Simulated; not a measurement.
The system is Al(100).

The structure is that after relaxation.

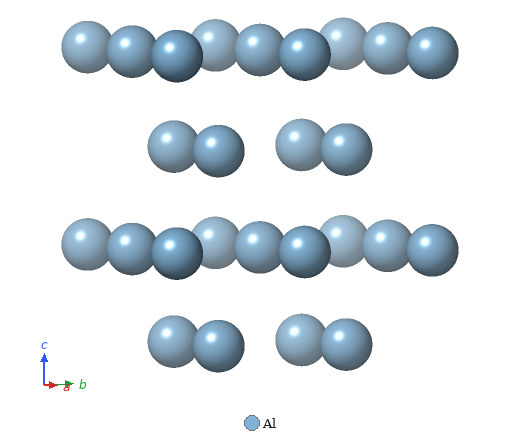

The structure (aluminium light blue). 2×2×1 cells are drawn. Some periodic images of atoms are drawn too.

The cell holds 4 atoms: 4 Al. Its edges and angles: a = 2.864 Å, b = 2.864 Å, c = 24.075 Å, α = 90.0°, β = 90.0°, γ = 90.0°. Vacuum lies along c.

```
Al
1.0
     2.86378    0.00000    0.00000
     0.00000    2.86378    0.00000
     0.00000    0.00000   24.07500
Al
4
Direct
  0.50000 0.50000 0.37383
  0.00000 0.00000 0.45794
  0.50000 0.50000 0.54537
  0.00000 0.00000 0.63161
```

Method: plane-wave DFT, PBE, built-in PAW. Settings: cutoff 420 eV, 10×10×1 k-mesh, smearing width 0.1 eV, metal Al, face 100, adsorbate Te, site hollow, 4 layers, coverage 0. Values taken over the cell's volume include its vacuum.

Running mean over 2.025 Å of the planar mean; the ramp of the sawtooth is left out.

Q: What does the calculation give for the electron's electrostatic potential energy less the Fermi level against z?

In the vacuum the potential turns flat, and its height over the Fermi level, 4.33 eV, is the work function of the face beside that plateau.

Table of electron's electrostatic potential energy less the Fermi level by z:

```tsv
z (Å)	electron's electrostatic potential energy less the Fermi level (eV)
4	4.33
6	4.27
8	-0.456
10	-4.56
12	-4.31
14	-4.35
16	-1.43
18	4.21
20	4.31
```

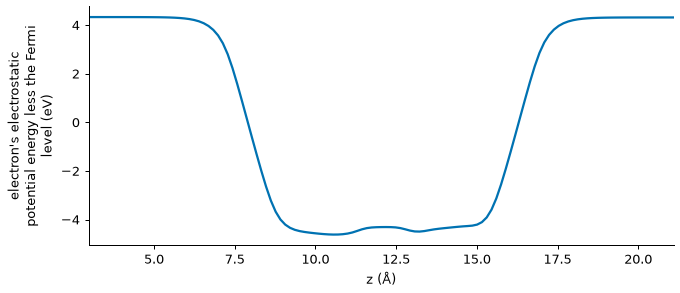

Electron's electrostatic potential energy less the Fermi level, plotted against z.

Wall times in the study that this comes from, which may hold more runs than are used here (cutoff 420 eV), all on 4 threads of Arm Neoverse V2, shared host:

| run | level | formula | atoms | k-mesh | wall time |
| --- | --- | --- | --- | --- | --- |
| relaxation of atoms | PBE | Al | 4 | 10×10×1 | 3.2 s |
| relaxation of atoms | PBE | Al64Te | 65 | 3×3×1 | 6.3 min |
| relaxation of atoms | PBE | Al36Te | 37 | 4×4×1 | 3.2 min |
| relaxation of atoms and DOS | PBE | Al16Te | 17 | 5×5×1 | 58 s |
| relaxation of atoms and DOS | PBE | Al8Te | 18 | 5×5×1 | 61 s |
| relaxation of atoms | PBE | Al4Te | 5 | 10×10×1 | 22 s |
| SCF | PBE | Al16Te | 17 | 5×5×1 | 8.1 s |
| SCF | PBE | Al | 16 | 5×5×1 | 6 s |
| SCF | PBE, spin-polarised | Te | 1 | 5×5×1 | 8.1 s |
| relaxation of atoms (altered settings) | PBE | Al4Te | 5 | 3×3×1 | 11 s |
| relaxation of atoms (altered settings) | PBE | Al | 4 | 10×10×1 | 3.1 s |

[Logs are printed without paths, hosts, clocks, repeated set-up lines and the standing remarks that a program may print on its own settings, such as how far it seeks lower states.]

[Hosts, paths, dates, database ids (printed as entryN), source tags and the programs' standing remarks are cut or masked in the printed files.]

[Maps of the electrostatic potential energy from the program leave out the sawtooth potential of an applied field or a dipole correction, so their vacuum need not be flat; planar profiles and work functions include it.]
